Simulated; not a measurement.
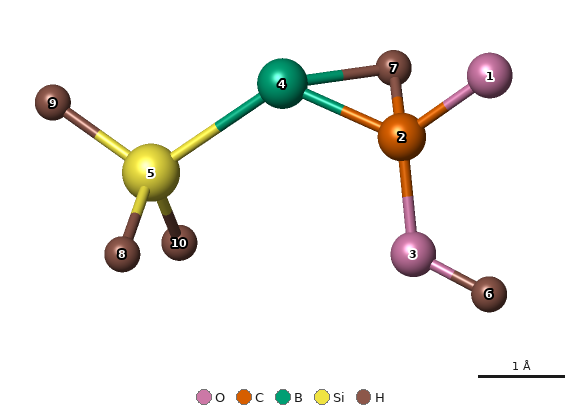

CH$_{5}$BO$_{2}$Si, before the relaxation. Style: ball-and-stick. Shown at a tilt.

The run was meant to prepare an end point of a later path (hydrogen shift) calculation, from a guessed geometry; whether the relaxed structure still is that end point isn't judged here.

Method: RKS PBE-D4/6-31G.

The input:
```yaml
crystal:
  periodic: [false, false, false]
  atoms:
    - { symbol: O, position_ang: [0.2384, -2.6589, 0.1941] }
    - { symbol: C, position_ang: [0.2173, -1.3706, 0.3578] }
    - { symbol: O, position_ang: [0.7211, -0.8409, 1.5175] }
    - { symbol: B, position_ang: [-0.2671, -0.4063, -0.7484] }
    - { symbol: Si, position_ang: [-0.3109, 1.5049, -0.5314] }
    - { symbol: H, position_ang: [1.1209, -1.435, 2.252] }
    - { symbol: H, position_ang: [-0.77916, -1.49625, -0.06572] }
    - { symbol: H, position_ang: [1.1152, 1.9793, -0.3526] }
    - { symbol: H, position_ang: [-0.8964, 2.1729, -1.6558] }
    - { symbol: H, position_ang: [-1.0899, 1.8724, 0.7039] }
basis:
  gaussian: { orbitals: "6-31G" }
hamiltonian:
  xc: pbe
  dispersion: d4
relax:
  f_tol: 0.02
  max_steps: 50
```

Launched with:
```bash
dft run input.yaml --threads 1 --pin off --max-ram 2048MiB --backend cpu --events-out ev --progress --plain --runs-dir out
```

Question: What does the optimiser find from here?

Answer: Over 20 accepted moves (21 points after the start) the energy falls by 5.264 eV. Largest force component: 6.8 eV/Å at the start, 0.009 eV/Å at the end. The line search rejected the trial step at point 9 of the run, counted from 0. O1 moves most after the best rigid fit: 1.24 Å. Largest moves by element: O 1.24 Å, H 1.11 Å, B 0.86 Å, C 0.33 Å, Si 0.04 Å. Some distances before and after: C2–H7 1.090 → 2.370 Å, B4–H7 1.384 → 1.203 Å, B4–Si5 1.924 → 2.025 Å, Si5–H9 1.433 → 1.517 Å. Bonds break: C2–H7 (1.09 → 2.37 Å). Among the angles between lasting bonds that change: C2–B4–H7 43.2° → 118.2°, Si5–B4–H7 135.9° → 120.2°, C2–O3–H6 121.7° → 110.3°.

Step by step:

```json
{"step": "0", "E − E(0), eV": "0.0000", "largest force component, eV/Å": "6.8396", "note": ""}
{"step": "1", "E − E(0), eV": "-1.5652", "largest force component, eV/Å": "4.2848", "note": ""}
{"step": "2", "E − E(0), eV": "-2.9282", "largest force component, eV/Å": "2.6847", "note": ""}
{"step": "3", "E − E(0), eV": "-3.9022", "largest force component, eV/Å": "2.0397", "note": ""}
{"step": "4", "E − E(0), eV": "-4.4617", "largest force component, eV/Å": "1.0950", "note": ""}
{"step": "5", "E − E(0), eV": "-4.8847", "largest force component, eV/Å": "0.7090", "note": ""}
{"step": "6", "E − E(0), eV": "-5.1191", "largest force component, eV/Å": "0.5555", "note": ""}
{"step": "7", "E − E(0), eV": "-5.2086", "largest force component, eV/Å": "0.4491", "note": ""}
{"step": "8", "E − E(0), eV": "-5.2416", "largest force component, eV/Å": "0.2074", "note": ""}
{"step": "9", "E − E(0), eV": "-5.2332", "largest force component, eV/Å": "0.8292", "note": "rejected"}
{"step": "10", "E − E(0), eV": "-5.2534", "largest force component, eV/Å": "0.2666", "note": ""}
{"step": "11", "E − E(0), eV": "-5.2589", "largest force component, eV/Å": "0.1348", "note": ""}
{"step": "12", "E − E(0), eV": "-5.2610", "largest force component, eV/Å": "0.0846", "note": ""}
{"step": "13", "E − E(0), eV": "-5.2626", "largest force component, eV/Å": "0.0502", "note": ""}
{"step": "14", "E − E(0), eV": "-5.2630", "largest force component, eV/Å": "0.0538", "note": ""}
{"step": "15", "E − E(0), eV": "-5.2633", "largest force component, eV/Å": "0.0284", "note": ""}
{"step": "16", "E − E(0), eV": "-5.2635", "largest force component, eV/Å": "0.0198", "note": ""}
{"step": "17", "E − E(0), eV": "-5.2636", "largest force component, eV/Å": "0.0205", "note": ""}
{"step": "18", "E − E(0), eV": "-5.2638", "largest force component, eV/Å": "0.0248", "note": ""}
{"step": "19", "E − E(0), eV": "-5.2639", "largest force component, eV/Å": "0.0287", "note": ""}
{"step": "20", "E − E(0), eV": "-5.2639", "largest force component, eV/Å": "0.0241", "note": ""}
{"step": "21", "E − E(0), eV": "-5.2640", "largest force component, eV/Å": "0.0090", "note": ""}
```

The structure at the end:

```xyz
10

O     1.1421   -1.9450   -0.2536
C     0.4450   -1.3348    0.6001
O     0.6601   -1.4147    1.9564
B    -0.6816   -0.4498    0.0063
Si   -0.3331    1.4687   -0.5399
H     1.4332   -2.0159    2.1497
H    -1.7432   -0.9638   -0.2306
H     1.0954    1.9211   -0.3270
H    -0.7094    1.7008   -1.9913
H    -1.2391    2.3549    0.3013
```

After the run, drawn alike:

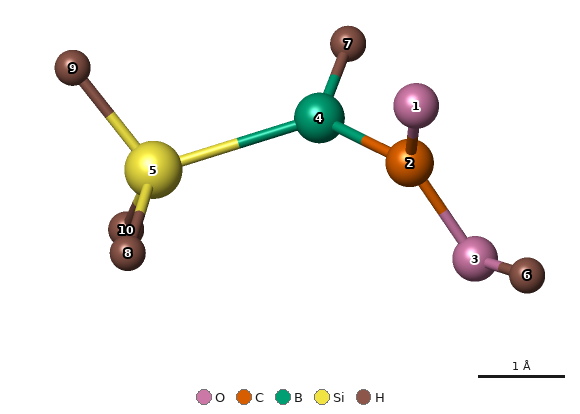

Run time: the PBE-D4/6-31G relaxation behind this (10 atoms in its input) took 56 s of wall time on one thread of Arm Neoverse V2, with a peak memory of 0.16 GiB. The host was shared, and the program was a development build.
